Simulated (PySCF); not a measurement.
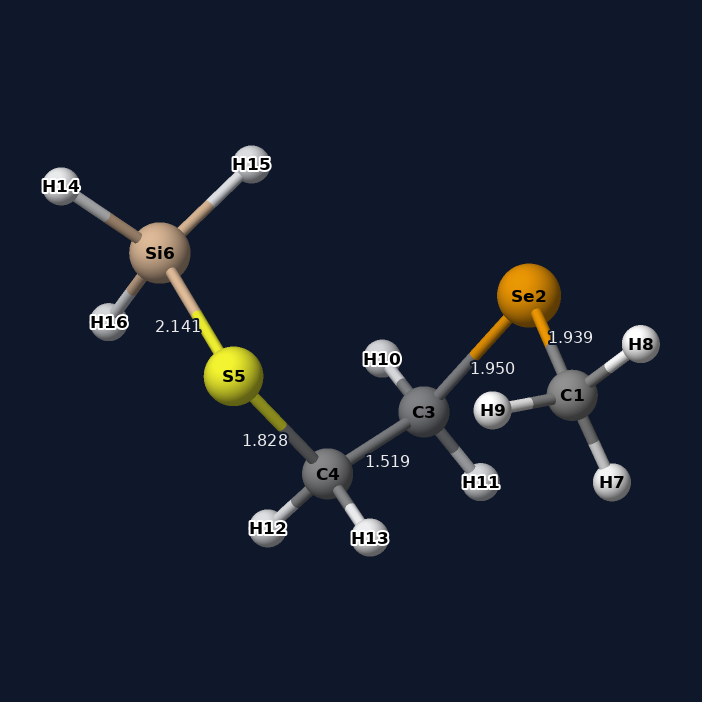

Bond lengths are marked in Å; every bond is drawn as one stick. Computed geometry: PBE0-D3(BJ)/def2-SVP optimisation. No frequency run is at hand to confirm it as a minimum.

Assign a bond order to each marked bond.

Answer. C1–Se2 single; Se2–C3 single; C3–C4 single; C4–S5 single; S5–Si6 single.

Give the structure as SMILES.

Answer. C[Se]CCS[SiH3]

Timing: the PBE0-D3(BJ)/def2-SVP geometry optimisation behind this (16 atoms in its input) took 68 s of wall time on one thread (processor not recorded).
